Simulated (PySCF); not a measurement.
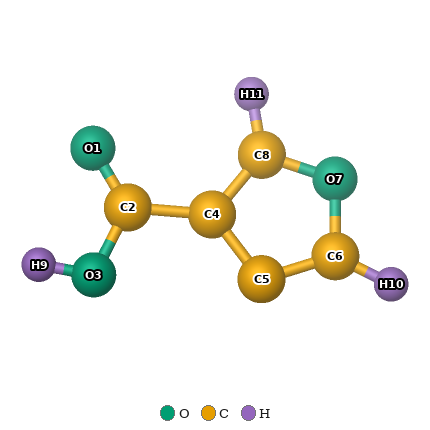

First-order isotropic EPR spectrum (fast tumbling, first derivative) of C₅H₃O₃, SMILES O=C(O)c1[c]coc1, doublet at 9.30 GHz, Lorentzian lines of 0.03 mT full width at half height, from computed g and hyperfine couplings (B3LYP/pcH-1 (IGLO-III on C and IGLO-III on O), PySCF, at a PBE0-D3(BJ)/def2-SVP geometry (no frequency check), gas phase); values of one conformer, averaged over methyl-type rotors alone; other conformers aren't averaged in; no vibrational averaging; dilute isotopes left out. The SMILES is one Lewis form and needn't show where the spin sits.

**Give g and the hyperfine couplings.**

g_iso = 2.0020, which centres the spectrum at 331.9 mT; it spans 0.6 mT.

| nuclei | isotope | a (mT) | a (MHz) |
| --- | --- | --- | --- |
| H11 | ¹H | 0.34 | 9.4 |
| H10 | ¹H | 0.30 | 8.5 |

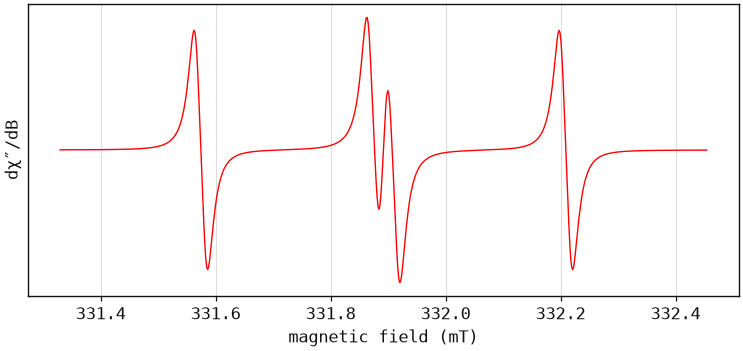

The PySCF run behind this (11 atoms in its input) took 47 s of wall time on one thread (processor not recorded).
